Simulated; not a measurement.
**Molecular dynamics of C$_{3}$H$_{11}$NSi (part 1 of 2)**

C$_{3}$H$_{11}$NSi, computed with RKS PBE0/6-31G.

It belongs to a series of runs on one base structure; here: dynamics from the last frame of an earlier run. Figures and captions count atoms from 1; the log counts them from 0 in places.

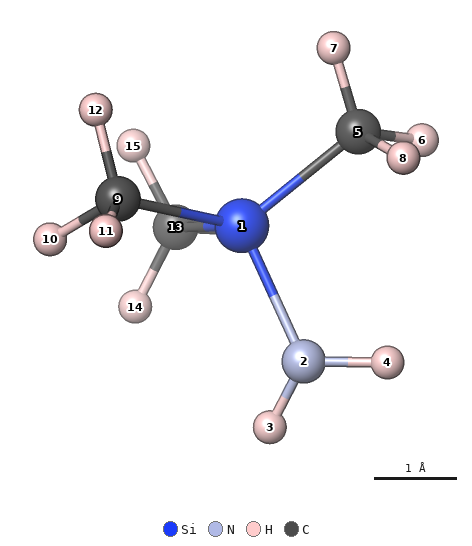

Fig. 1: The starting structure (ball-and-stick view, seen at a tilt; atoms are numbered from 1 in the order of the input).

Results in brief

| quantity | value |
| --- | --- |
| outcome | finished |
| mean temperature over the second half | 622 K |
| trajectory | 150 steps, 75 fs |
| ensemble | nve |
| temperature in the input | 700.0 K |
| time step | 0.5 fs |
| potential energy (last step) | −12647.1855 eV |
| mean-field energy (last step) | −12647.1855 eV |
| largest force (length of the vector) (last step) | 3.021 eV/Å |
| hardware | 1 thread of Arm Neoverse V1, 24 GiB of memory available, shared host |
| wall time | 12 min |
| peak memory | 0.17 GiB |

Remarks

So short a trajectory is not equilibrated.

The input
```yaml
crystal:
  periodic: [false, false, false]
  atoms:
    - { symbol: Si, position_ang: [0.104428, 0.039326, 0.34356] }
    - { symbol: "N", position_ang: [-0.011596, -0.154863, 2.174094] }
    - { symbol: H, position_ang: [-0.816664, -0.406974, 2.628242] }
    - { symbol: H, position_ang: [0.870517, -0.396132, 2.649923] }
    - { symbol: C, position_ang: [1.930494, -0.011898, 0.020613] }
    - { symbol: H, position_ang: [2.399327, -0.962041, 0.288575] }
    - { symbol: H, position_ang: [2.177248, 0.222686, -0.997914] }
    - { symbol: H, position_ang: [2.433921, 0.691598, 0.75236] }
    - { symbol: C, position_ang: [-0.812603, 1.583257, -0.360823] }
    - { symbol: H, position_ang: [-1.887556, 1.169497, -0.434075] }
    - { symbol: H, position_ang: [-0.93315, 2.533901, 0.137399] }
    - { symbol: H, position_ang: [-0.520461, 1.758377, -1.438181] }
    - { symbol: C, position_ang: [-0.928085, -1.324888, -0.367684] }
    - { symbol: H, position_ang: [-1.860208, -1.468538, 0.220428] }
    - { symbol: H, position_ang: [-0.902422, -1.147357, -1.485881] }
    - { symbol: H, position_ang: [-0.304854, -2.204002, -0.072896] }
basis:
  gaussian: { orbitals: "6-31G" }
hamiltonian:
  xc: pbe0
md:
  timestep: 0.5
  n_steps: 150
  ensemble: nve
  temperature: 700.0
  initial_velocities: maxwell_boltzmann
  seed: 390385
```

Run as:
```bash
dft run input.yaml --threads 1 --pin off --max-ram 2048MiB --backend cpu --events-out ev --progress --plain --runs-dir out
```

The program's output
```
Engine: dft, aarch64-unknown-linux-gnu
Functional definition: PBE0
  parameter a = 0.25
  parameter kappa = 0.804
  parameter beta = 0.06672455060314922
  exchange = (1 - a)*pbe_x(kappa = kappa, mu = beta*pi^2/3) + a*exact_x
  correlation = pbe_c(beta = beta)
1076 factors; integrals over basis functions are off by at most 1.7e-4 eV
mean field evaluation 1: about -12635.0530 eV, gradient 7.4e1 eV
mean field evaluation 2: about -12630.4891 eV, gradient 8.3e1 eV
mean field evaluation 4: about -12647.2861 eV, gradient 2.3e0 eV
mean field evaluation 8: about -12647.2843 eV, gradient 9.7e-2 eV
mean field -12647.28431704 eV, -464.7791260138 hartree, gradient 7.3e-5 eV, S^2 0.000000; 0 other end points of the search recorded, 0 dependent functions left out
the calculation of the forces begins
reference -12647.28433860 eV, -464.7791268063 hartree; 25, 25 occupied and 46, 46 virtual orbitals, 1076 factors
md step     0: t =     0.00 fs  T =   700.0 K  F+E_penalty+E_count = -12647.28431704 eV  E_kin = 1.266748 eV  conserved = -12646.01756905 eV  (24 SCF iters)
these checks for a lower state are left out or cut short: starts, cluster_reference, orbital_swaps, neighbouring_geometries, increment
1076 factors; integrals over basis functions are off by at most 1.8e-4 eV
mean field evaluation 16: about -12647.2470 eV, gradient 1.8e0 eV
mean field -12647.24691617 eV, -464.7777515573 hartree, gradient 3.9e-5 eV, S^2 0.000000; 0 other end points of the search recorded, 0 dependent functions left out
the calculation of the forces begins
reference -12647.24693771 eV, -464.7777523490 hartree; 25, 25 occupied and 46, 46 virtual orbitals, 1076 factors
md step     1: t =     0.50 fs  T =   679.8 K  F+E_penalty+E_count = -12647.24691617 eV  E_kin = 1.230135 eV  conserved = -12646.01678157 eV  (24 SCF iters)
[... from here on the SCF iterations and repeated set-up lines of each step are left out, up to the last step ...]
md step     2: t =     1.00 fs  T =   644.5 K  F+E_penalty+E_count = -12647.18210845 eV  E_kin = 1.166267 eV  conserved = -12646.01584186 eV  (23 SCF iters)
md step     3: t =     1.50 fs  T =   603.1 K  F+E_penalty+E_count = -12647.10590345 eV  E_kin = 1.091394 eV  conserved = -12646.01450946 eV  (24 SCF iters)
md step     4: t =     2.00 fs  T =   567.5 K  F+E_penalty+E_count = -12647.03985180 eV  E_kin = 1.026894 eV  conserved = -12646.01295810 eV  (24 SCF iters)
md step     5: t =     2.50 fs  T =   550.3 K  F+E_penalty+E_count = -12647.00780671 eV  E_kin = 0.995785 eV  conserved = -12646.01202193 eV  (24 SCF iters)
md step     6: t =     3.00 fs  T =   558.9 K  F+E_penalty+E_count = -12647.02389565 eV  E_kin = 1.011483 eV  conserved = -12646.01241228 eV  (24 SCF iters)
md step     7: t =     3.50 fs  T =   590.4 K  F+E_penalty+E_count = -12647.08238748 eV  E_kin = 1.068456 eV  conserved = -12646.01393103 eV  (24 SCF iters)
md step     8: t =     4.00 fs  T =   632.5 K  F+E_penalty+E_count = -12647.16028440 eV  E_kin = 1.144566 eV  conserved = -12646.01571831 eV  (24 SCF iters)
md step     9: t =     4.50 fs  T =   670.1 K  F+E_penalty+E_count = -12647.22964091 eV  E_kin = 1.212566 eV  conserved = -12646.01707473 eV  (24 SCF iters)
md step    10: t =     5.00 fs  T =   691.1 K  F+E_penalty+E_count = -12647.26839928 eV  E_kin = 1.250600 eV  conserved = -12646.01779955 eV  (24 SCF iters)
md step    11: t =     5.50 fs  T =   688.8 K  F+E_penalty+E_count = -12647.26445908 eV  E_kin = 1.246542 eV  conserved = -12646.01791751 eV  (23 SCF iters)
md step    12: t =     6.00 fs  T =   662.4 K  F+E_penalty+E_count = -12647.21610706 eV  E_kin = 1.198725 eV  conserved = -12646.01738241 eV  (24 SCF iters)
md step    13: t =     6.50 fs  T =   617.1 K  F+E_penalty+E_count = -12647.13276270 eV  E_kin = 1.116645 eV  conserved = -12646.01611809 eV  (24 SCF iters)
md step    14: t =     7.00 fs  T =   564.4 K  F+E_penalty+E_count = -12647.03556411 eV  E_kin = 1.021282 eV  conserved = -12646.01428259 eV  (24 SCF iters)
md step    15: t =     7.50 fs  T =   520.5 K  F+E_penalty+E_count = -12646.95426611 eV  E_kin = 0.941854 eV  conserved = -12646.01241163 eV  (24 SCF iters)
md step    16: t =     8.00 fs  T =   501.4 K  F+E_penalty+E_count = -12646.91864276 eV  E_kin = 0.907407 eV  conserved = -12646.01123577 eV  (24 SCF iters)
md step    17: t =     8.50 fs  T =   517.1 K  F+E_penalty+E_count = -12646.94713186 eV  E_kin = 0.935796 eV  conserved = -12646.01133559 eV  (23 SCF iters)
md step    18: t =     9.00 fs  T =   566.4 K  F+E_penalty+E_count = -12647.03783737 eV  E_kin = 1.024941 eV  conserved = -12646.01289646 eV  (23 SCF iters)
md step    19: t =     9.50 fs  T =   635.7 K  F+E_penalty+E_count = -12647.16586155 eV  E_kin = 1.150314 eV  conserved = -12646.01554769 eV  (23 SCF iters)
md step    20: t =    10.00 fs  T =   702.4 K  F+E_penalty+E_count = -12647.28948460 eV  E_kin = 1.271148 eV  conserved = -12646.01833623 eV  (25 SCF iters)
md step    21: t =    10.50 fs  T =   743.2 K  F+E_penalty+E_count = -12647.36510217 eV  E_kin = 1.344981 eV  conserved = -12646.02012162 eV  (22 SCF iters)
md step    22: t =    11.00 fs  T =   743.0 K  F+E_penalty+E_count = -12647.36482217 eV  E_kin = 1.344619 eV  conserved = -12646.02020315 eV  (23 SCF iters)
md step    23: t =    11.50 fs  T =   701.2 K  F+E_penalty+E_count = -12647.28753950 eV  E_kin = 1.268944 eV  conserved = -12646.01859518 eV  (23 SCF iters)
md step    24: t =    12.00 fs  T =   631.7 K  F+E_penalty+E_count = -12647.15906730 eV  E_kin = 1.143206 eV  conserved = -12646.01586105 eV  (24 SCF iters)
md step    25: t =    12.50 fs  T =   558.4 K  F+E_penalty+E_count = -12647.02329934 eV  E_kin = 1.010439 eV  conserved = -12646.01285984 eV  (24 SCF iters)
md step    26: t =    13.00 fs  T =   507.1 K  F+E_penalty+E_count = -12646.92819601 eV  E_kin = 0.917589 eV  conserved = -12646.01060708 eV  (24 SCF iters)
md step    27: t =    13.50 fs  T =   496.9 K  F+E_penalty+E_count = -12646.90933547 eV  E_kin = 0.899273 eV  conserved = -12646.01006273 eV  (24 SCF iters)
md step    28: t =    14.00 fs  T =   532.4 K  F+E_penalty+E_count = -12646.97510891 eV  E_kin = 0.963530 eV  conserved = -12646.01157878 eV  (24 SCF iters)
md step    29: t =    14.50 fs  T =   600.8 K  F+E_penalty+E_count = -12647.10175907 eV  E_kin = 1.087305 eV  conserved = -12646.01445363 eV  (23 SCF iters)
md step    30: t =    15.00 fs  T =   677.8 K  F+E_penalty+E_count = -12647.24401267 eV  E_kin = 1.226627 eV  conserved = -12646.01738526 eV  (24 SCF iters)
md step    31: t =    15.50 fs  T =   737.9 K  F+E_penalty+E_count = -12647.35473523 eV  E_kin = 1.335333 eV  conserved = -12646.01940261 eV  (24 SCF iters)
md step    32: t =    16.00 fs  T =   762.8 K  F+E_penalty+E_count = -12647.40051338 eV  E_kin = 1.380343 eV  conserved = -12646.02017073 eV  (24 SCF iters)
md step    33: t =    16.50 fs  T =   745.2 K  F+E_penalty+E_count = -12647.36813241 eV  E_kin = 1.348498 eV  conserved = -12646.01963415 eV  (23 SCF iters)
md step    34: t =    17.00 fs  T =   689.8 K  F+E_penalty+E_count = -12647.26603825 eV  E_kin = 1.248242 eV  conserved = -12646.01779661 eV  (23 SCF iters)
md step    35: t =    17.50 fs  T =   612.7 K  F+E_penalty+E_count = -12647.12368421 eV  E_kin = 1.108710 eV  conserved = -12646.01497442 eV  (23 SCF iters)
md step    36: t =    18.00 fs  T =   537.9 K  F+E_penalty+E_count = -12646.98553623 eV  E_kin = 0.973428 eV  conserved = -12646.01210788 eV  (23 SCF iters)
md step    37: t =    18.50 fs  T =   489.4 K  F+E_penalty+E_count = -12646.89607057 eV  E_kin = 0.885588 eV  conserved = -12646.01048215 eV  (23 SCF iters)
md step    38: t =    19.00 fs  T =   480.5 K  F+E_penalty+E_count = -12646.88041425 eV  E_kin = 0.869564 eV  conserved = -12646.01085018 eV  (23 SCF iters)
md step    39: t =    19.50 fs  T =   508.6 K  F+E_penalty+E_count = -12646.93316665 eV  E_kin = 0.920328 eV  conserved = -12646.01283877 eV  (23 SCF iters)
md step    40: t =    20.00 fs  T =   557.3 K  F+E_penalty+E_count = -12647.02376480 eV  E_kin = 1.008469 eV  conserved = -12646.01529598 eV  (24 SCF iters)
md step    41: t =    20.50 fs  T =   605.8 K  F+E_penalty+E_count = -12647.11353715 eV  E_kin = 1.096367 eV  conserved = -12646.01716979 eV  (24 SCF iters)
md step    42: t =    21.00 fs  T =   637.6 K  F+E_penalty+E_count = -12647.17188230 eV  E_kin = 1.153838 eV  conserved = -12646.01804414 eV  (25 SCF iters)
md step    43: t =    21.50 fs  T =   644.0 K  F+E_penalty+E_count = -12647.18349641 eV  E_kin = 1.165495 eV  conserved = -12646.01800103 eV  (24 SCF iters)
md step    44: t =    22.00 fs  T =   624.9 K  F+E_penalty+E_count = -12647.14805885 eV  E_kin = 1.130861 eV  conserved = -12646.01719818 eV  (24 SCF iters)
md step    45: t =    22.50 fs  T =   587.1 K  F+E_penalty+E_count = -12647.07810637 eV  E_kin = 1.062403 eV  conserved = -12646.01570362 eV  (24 SCF iters)
md step    46: t =    23.00 fs  T =   543.6 K  F+E_penalty+E_count = -12646.99747895 eV  E_kin = 0.983756 eV  conserved = -12646.01372273 eV  (24 SCF iters)
md step    47: t =    23.50 fs  T =   511.4 K  F+E_penalty+E_count = -12646.93734039 eV  E_kin = 0.925454 eV  conserved = -12646.01188616 eV  (24 SCF iters)
md step    48: t =    24.00 fs  T =   505.6 K  F+E_penalty+E_count = -12646.92605519 eV  E_kin = 0.914926 eV  conserved = -12646.01112892 eV  (24 SCF iters)
md step    49: t =    24.50 fs  T =   532.3 K  F+E_penalty+E_count = -12646.97521213 eV  E_kin = 0.963222 eV  conserved = -12646.01199052 eV  (24 SCF iters)
md step    50: t =    25.00 fs  T =   584.6 K  F+E_penalty+E_count = -12647.07191977 eV  E_kin = 1.057944 eV  conserved = -12646.01397597 eV  (24 SCF iters)
md step    51: t =    25.50 fs  T =   646.6 K  F+E_penalty+E_count = -12647.18603484 eV  E_kin = 1.170135 eV  conserved = -12646.01590009 eV  (24 SCF iters)
md step    52: t =    26.00 fs  T =   702.0 K  F+E_penalty+E_count = -12647.28738650 eV  E_kin = 1.270449 eV  conserved = -12646.01693763 eV  (24 SCF iters)
md step    53: t =    26.50 fs  T =   741.1 K  F+E_penalty+E_count = -12647.35830178 eV  E_kin = 1.341131 eV  conserved = -12646.01717110 eV  (24 SCF iters)
md step    54: t =    27.00 fs  T =   760.5 K  F+E_penalty+E_count = -12647.39339336 eV  E_kin = 1.376239 eV  conserved = -12646.01715476 eV  (24 SCF iters)
md step    55: t =    27.50 fs  T =   759.9 K  F+E_penalty+E_count = -12647.39231894 eV  E_kin = 1.375201 eV  conserved = -12646.01711782 eV  (24 SCF iters)
md step    56: t =    28.00 fs  T =   740.5 K  F+E_penalty+E_count = -12647.35665421 eV  E_kin = 1.339978 eV  conserved = -12646.01667575 eV  (24 SCF iters)
md step    57: t =    28.50 fs  T =   707.1 K  F+E_penalty+E_count = -12647.29492253 eV  E_kin = 1.279539 eV  conserved = -12646.01538378 eV  (24 SCF iters)
md step    58: t =    29.00 fs  T =   671.2 K  F+E_penalty+E_count = -12647.22812538 eV  E_kin = 1.214613 eV  conserved = -12646.01351231 eV  (24 SCF iters)
md step    59: t =    29.50 fs  T =   648.2 K  F+E_penalty+E_count = -12647.18510013 eV  E_kin = 1.172991 eV  conserved = -12646.01210881 eV  (24 SCF iters)
md step    60: t =    30.00 fs  T =   649.3 K  F+E_penalty+E_count = -12647.18708001 eV  E_kin = 1.174911 eV  conserved = -12646.01216895 eV  (24 SCF iters)
md step    61: t =    30.50 fs  T =   673.9 K  F+E_penalty+E_count = -12647.23322171 eV  E_kin = 1.219460 eV  conserved = -12646.01376133 eV  (24 SCF iters)
md step    62: t =    31.00 fs  T =   709.3 K  F+E_penalty+E_count = -12647.29953183 eV  E_kin = 1.283538 eV  conserved = -12646.01599429 eV  (24 SCF iters)
md step    63: t =    31.50 fs  T =   737.3 K  F+E_penalty+E_count = -12647.35193162 eV  E_kin = 1.334196 eV  conserved = -12646.01773520 eV  (25 SCF iters)
md step    64: t =    32.00 fs  T =   743.3 K  F+E_penalty+E_count = -12647.36333124 eV  E_kin = 1.345026 eV  conserved = -12646.01830507 eV  (24 SCF iters)
md step    65: t =    32.50 fs  T =   722.1 K  F+E_penalty+E_count = -12647.32440378 eV  E_kin = 1.306744 eV  conserved = -12646.01766028 eV  (24 SCF iters)
md step    66: t =    33.00 fs  T =   678.9 K  F+E_penalty+E_count = -12647.24478887 eV  E_kin = 1.228589 eV  conserved = -12646.01620034 eV  (24 SCF iters)
md step    67: t =    33.50 fs  T =   625.9 K  F+E_penalty+E_count = -12647.14719195 eV  E_kin = 1.132693 eV  conserved = -12646.01449862 eV  (24 SCF iters)
md step    68: t =    34.00 fs  T =   577.7 K  F+E_penalty+E_count = -12647.05849083 eV  E_kin = 1.045419 eV  conserved = -12646.01307199 eV  (24 SCF iters)
md step    69: t =    34.50 fs  T =   546.7 K  F+E_penalty+E_count = -12647.00151534 eV  E_kin = 0.989270 eV  conserved = -12646.01224572 eV  (24 SCF iters)
md step    70: t =    35.00 fs  T =   540.2 K  F+E_penalty+E_count = -12646.98967089 eV  E_kin = 0.977513 eV  conserved = -12646.01215762 eV  (24 SCF iters)
md step    71: t =    35.50 fs  T =   559.1 K  F+E_penalty+E_count = -12647.02452838 eV  E_kin = 1.011712 eV  conserved = -12646.01281639 eV  (24 SCF iters)
md step    72: t =    36.00 fs  T =   597.6 K  F+E_penalty+E_count = -12647.09560002 eV  E_kin = 1.081484 eV  conserved = -12646.01411587 eV  (24 SCF iters)
md step    73: t =    36.50 fs  T =   644.5 K  F+E_penalty+E_count = -12647.18212669 eV  E_kin = 1.166338 eV  conserved = -12646.01578880 eV  (24 SCF iters)
md step    74: t =    37.00 fs  T =   685.3 K  F+E_penalty+E_count = -12647.25758664 eV  E_kin = 1.240225 eV  conserved = -12646.01736207 eV  (23 SCF iters)
md step    75: t =    37.50 fs  T =   706.9 K  F+E_penalty+E_count = -12647.29739819 eV  E_kin = 1.279146 eV  conserved = -12646.01825216 eV  (22 SCF iters)
md step    76: t =    38.00 fs  T =   701.8 K  F+E_penalty+E_count = -12647.28809432 eV  E_kin = 1.270064 eV  conserved = -12646.01803003 eV  (24 SCF iters)
md step    77: t =    38.50 fs  T =   672.6 K  F+E_penalty+E_count = -12647.23383928 eV  E_kin = 1.217157 eV  conserved = -12646.01668245 eV  (24 SCF iters)
md step    78: t =    39.00 fs  T =   630.9 K  F+E_penalty+E_count = -12647.15631260 eV  E_kin = 1.141615 eV  conserved = -12646.01469784 eV  (24 SCF iters)
md step    79: t =    39.50 fs  T =   593.4 K  F+E_penalty+E_count = -12647.08682581 eV  E_kin = 1.073922 eV  conserved = -12646.01290339 eV  (24 SCF iters)
md step    80: t =    40.00 fs  T =   575.4 K  F+E_penalty+E_count = -12647.05340340 eV  E_kin = 1.041303 eV  conserved = -12646.01210066 eV  (24 SCF iters)
md step    81: t =    40.50 fs  T =   583.4 K  F+E_penalty+E_count = -12647.06848730 eV  E_kin = 1.055820 eV  conserved = -12646.01266715 eV  (24 SCF iters)
md step    82: t =    41.00 fs  T =   612.8 K  F+E_penalty+E_count = -12647.12328360 eV  E_kin = 1.108952 eV  conserved = -12646.01433120 eV  (24 SCF iters)
md step    83: t =    41.50 fs  T =   649.7 K  F+E_penalty+E_count = -12647.19198069 eV  E_kin = 1.175687 eV  conserved = -12646.01629393 eV  (24 SCF iters)
md step    84: t =    42.00 fs  T =   677.6 K  F+E_penalty+E_count = -12647.24393033 eV  E_kin = 1.226276 eV  conserved = -12646.01765424 eV  (25 SCF iters)
md step    85: t =    42.50 fs  T =   685.0 K  F+E_penalty+E_count = -12647.25746839 eV  E_kin = 1.239611 eV  conserved = -12646.01785753 eV  (24 SCF iters)
md step    86: t =    43.00 fs  T =   669.6 K  F+E_penalty+E_count = -12647.22861797 eV  E_kin = 1.211713 eV  conserved = -12646.01690451 eV  (24 SCF iters)
md step    87: t =    43.50 fs  T =   638.8 K  F+E_penalty+E_count = -12647.17133118 eV  E_kin = 1.156049 eV  conserved = -12646.01528236 eV  (24 SCF iters)
md step    88: t =    44.00 fs  T =   605.9 K  F+E_penalty+E_count = -12647.11014627 eV  E_kin = 1.096429 eV  conserved = -12646.01371746 eV  (24 SCF iters)
md step    89: t =    44.50 fs  T =   583.6 K  F+E_penalty+E_count = -12647.06904265 eV  E_kin = 1.056194 eV  conserved = -12646.01284835 eV  (24 SCF iters)
md step    90: t =    45.00 fs  T =   579.5 K  F+E_penalty+E_count = -12647.06157233 eV  E_kin = 1.048633 eV  conserved = -12646.01293888 eV  (24 SCF iters)
md step    91: t =    45.50 fs  T =   592.8 K  F+E_penalty+E_count = -12647.08663595 eV  E_kin = 1.072845 eV  conserved = -12646.01379123 eV  (24 SCF iters)
md step    92: t =    46.00 fs  T =   616.9 K  F+E_penalty+E_count = -12647.13131683 eV  E_kin = 1.116427 eV  conserved = -12646.01488948 eV  (24 SCF iters)
md step    93: t =    46.50 fs  T =   642.7 K  F+E_penalty+E_count = -12647.17867752 eV  E_kin = 1.162997 eV  conserved = -12646.01568012 eV  (24 SCF iters)
md step    94: t =    47.00 fs  T =   663.3 K  F+E_penalty+E_count = -12647.21619344 eV  E_kin = 1.200306 eV  conserved = -12646.01588720 eV  (24 SCF iters)
md step    95: t =    47.50 fs  T =   676.5 K  F+E_penalty+E_count = -12647.23999624 eV  E_kin = 1.224289 eV  conserved = -12646.01570685 eV  (24 SCF iters)
md step    96: t =    48.00 fs  T =   683.4 K  F+E_penalty+E_count = -12647.25224952 eV  E_kin = 1.236638 eV  conserved = -12646.01561139 eV  (24 SCF iters)
md step    97: t =    48.50 fs  T =   684.6 K  F+E_penalty+E_count = -12647.25464670 eV  E_kin = 1.238837 eV  conserved = -12646.01580987 eV  (24 SCF iters)
md step    98: t =    49.00 fs  T =   679.5 K  F+E_penalty+E_count = -12647.24555187 eV  E_kin = 1.229590 eV  conserved = -12646.01596164 eV  (24 SCF iters)
md step    99: t =    49.50 fs  T =   668.1 K  F+E_penalty+E_count = -12647.22458545 eV  E_kin = 1.209011 eV  conserved = -12646.01557433 eV  (24 SCF iters)
md step   100: t =    50.00 fs  T =   654.6 K  F+E_penalty+E_count = -12647.19916088 eV  E_kin = 1.184526 eV  conserved = -12646.01463497 eV  (24 SCF iters)
md step   101: t =    50.50 fs  T =   646.8 K  F+E_penalty+E_count = -12647.18426938 eV  E_kin = 1.170530 eV  conserved = -12646.01373913 eV  (24 SCF iters)
md step   102: t =    51.00 fs  T =   652.1 K  F+E_penalty+E_count = -12647.19368157 eV  E_kin = 1.180077 eV  conserved = -12646.01360453 eV  (24 SCF iters)
md step   103: t =    51.50 fs  T =   671.4 K  F+E_penalty+E_count = -12647.22945331 eV  E_kin = 1.214990 eV  conserved = -12646.01446309 eV  (24 SCF iters)
md step   104: t =    52.00 fs  T =   697.7 K  F+E_penalty+E_count = -12647.27851194 eV  E_kin = 1.262646 eV  conserved = -12646.01586577 eV  (24 SCF iters)
md step   105: t =    52.50 fs  T =   719.6 K  F+E_penalty+E_count = -12647.31923840 eV  E_kin = 1.302202 eV  conserved = -12646.01703651 eV  (25 SCF iters)
md step   106: t =    53.00 fs  T =   727.0 K  F+E_penalty+E_count = -12647.33300274 eV  E_kin = 1.315566 eV  conserved = -12646.01743723 eV  (24 SCF iters)
md step   107: t =    53.50 fs  T =   715.8 K  F+E_penalty+E_count = -12647.31244132 eV  E_kin = 1.295379 eV  conserved = -12646.01706246 eV  (24 SCF iters)
md step   108: t =    54.00 fs  T =   688.4 K  F+E_penalty+E_count = -12647.26200829 eV  E_kin = 1.245719 eV  conserved = -12646.01628956 eV  (24 SCF iters)
md step   109: t =    54.50 fs  T =   650.5 K  F+E_penalty+E_count = -12647.19274225 eV  E_kin = 1.177234 eV  conserved = -12646.01550854 eV  (24 SCF iters)
```
